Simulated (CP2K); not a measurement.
# Methylamine: N 1s absorption

The N K edge of one free molecule of methylamine (CH₅N), computed by linear-response time-dependent DFT in CP2K (PBE with 45 % exact exchange, aug-cc-pVTZ basis) at a relaxed geometry; the core level is corrected by the GW2X method. Each line is drawn as a Gaussian of 0.5 eV full width. The dashed line marks the ionisation threshold.

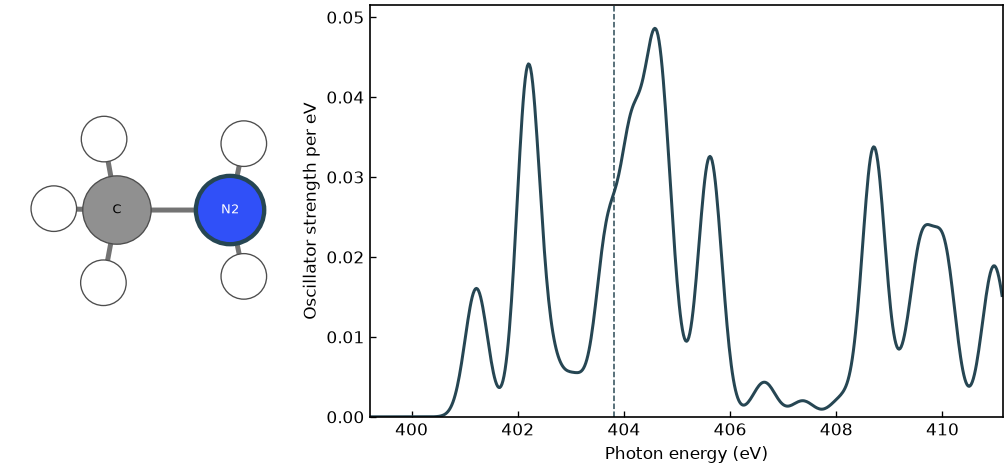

The first maximum lies at 401.2 eV, 2.6 eV below the threshold at 403.8 eV. N 1s lines computed in this way usually lie within about 1 eV of measured ones; vibrations are left out. Past the threshold the finite basis replaces the continuum by separate lines, which shouldn't be read one by one.

Run time: 20 s on 2 threads of Arm Neoverse V2, shared host (CP2K, core-level spectrum, PBEh(45%), all-electron, CH5N, 7 atoms, basis aug-cc-pVTZ).
